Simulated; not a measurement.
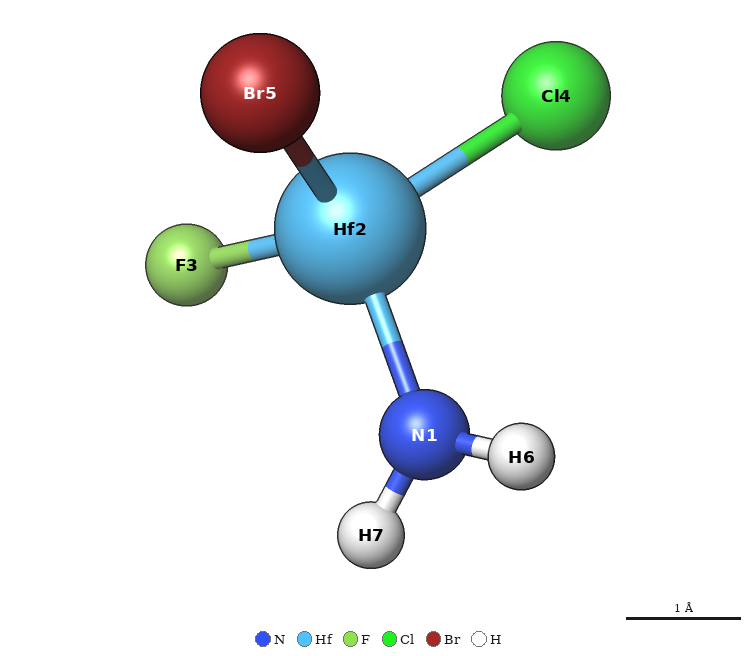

The atoms are numbered. Charge 0, singlet. The geometry was computed by an optimisation with PBE-D4/def2-SVP. No frequency run is at hand to confirm it as a minimum.

Estimate the angles Hf2–N1–H6, Hf2–N1–H7, H6–N1–H7, N1–Hf2–F3, N1–Hf2–Cl4, N1–Hf2–Br5, F3–Hf2–Cl4, F3–Hf2–Br5, Cl4–Hf2–Br5.

```
      angle  degrees
  Hf2–N1–H6    125.7
  Hf2–N1–H7    125.6
   H6–N1–H7    108.7
  N1–Hf2–F3    105.4
 N1–Hf2–Cl4    107.9
 N1–Hf2–Br5    108.3
 F3–Hf2–Cl4    114.5
 F3–Hf2–Br5    111.0
Cl4–Hf2–Br5    109.5
```

A run of the calculation behind this (7 atoms in its input) took 45 s (wall time) on 4 threads of Arm Neoverse V1. The host was shared, so the time is rough. The program was a development build.
